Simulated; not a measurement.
**C4H6O: density, localisation and related maps**

```xyz
11

C    -1.0335    1.9385   -0.6963
C    -0.4315    0.9164   -0.5113
C     0.2970   -0.3369   -0.3130
C     0.6501   -0.5628    1.1439
O    -0.4626   -1.4539   -0.7411
H    -1.5698    2.8444   -0.8535
H     1.2279   -0.2733   -0.8965
H     1.1912   -1.5052    1.2410
H    -0.2594   -0.6135    1.7436
H     1.2761    0.2491    1.5156
H    -0.8202   -1.2597   -1.6118
```

Geometry: PBE0-D4/def2-TZVP.

Theory: RKS PBE0-D4/def2-TZVPP.

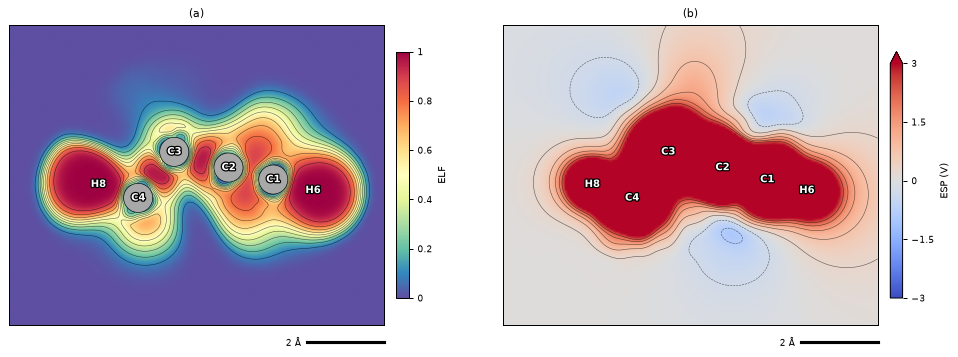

Figure 1. (a) electron localisation function; (b) molecular electrostatic potential on the plane of atoms C3, C4 and H8. Grey discs cover the atomic cores in the ELF map.

**Describe what can be read from this map.**

- The section cuts through C and H sites.
- C–C (1.20 Å): the ELF peaks at about 0.80 between the atoms; a short, multiple covalent bond.
- C–H (1.06 Å): the ELF climbs to about 1 towards the hydrogen, as it does in any bond to H: a covalent bond by its length.
- In this plane, outside the dense part of the molecule, the potential is most negative (−0.9 V) near C1.

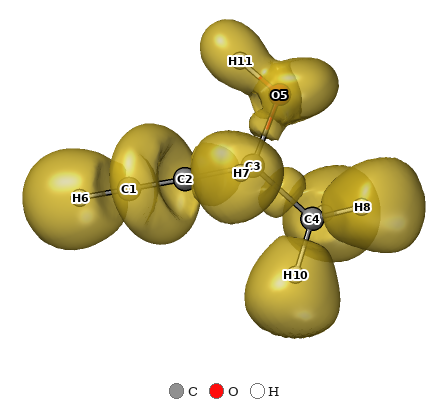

Figure 2. Isosurface of the electron localisation function at 0.75 (yellow), seen at a tilt. Core shells and regions of very low density are left out.

**Where are the electrons localised?**

The surface consists of three regions between bonded C–C atoms (shared pairs), five regions around hydrogen nuclei and one joined region spread over several atoms (H, O), in which their bonds and any lone pairs are merged. Profiles from the grid: C–O (1.42 Å): the ELF peaks at about 0.90 between the atoms (a shared but strongly polarised pair).

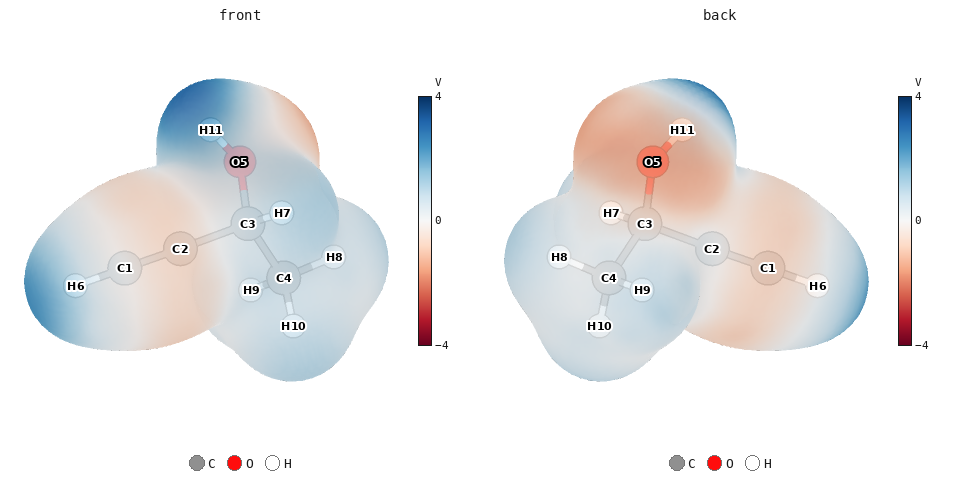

Figure 3. The molecular electrostatic potential painted on the density surface at 0.004 e/bohr³, seen from the front and from behind; red is negative and blue positive.

**Where is the surface potential most negative and most positive?**

The most negative region (about −1.7 V) lies over O5, the most positive (about +3.1 V) over H11. O5 is a likely acceptor of a hydrogen bond.

Time and hardware: the PBE0-D4/def2-TZVPP single point behind this (11 atoms in its input) needed 1.9 s on 4 threads of Arm Neoverse V1. Launch command: `dft run in.yaml --threads 4 --pin off --events-out ev --progress --plain --max-ram 10444MiB`. The host was shared, so the time is rough. The program was a development build.
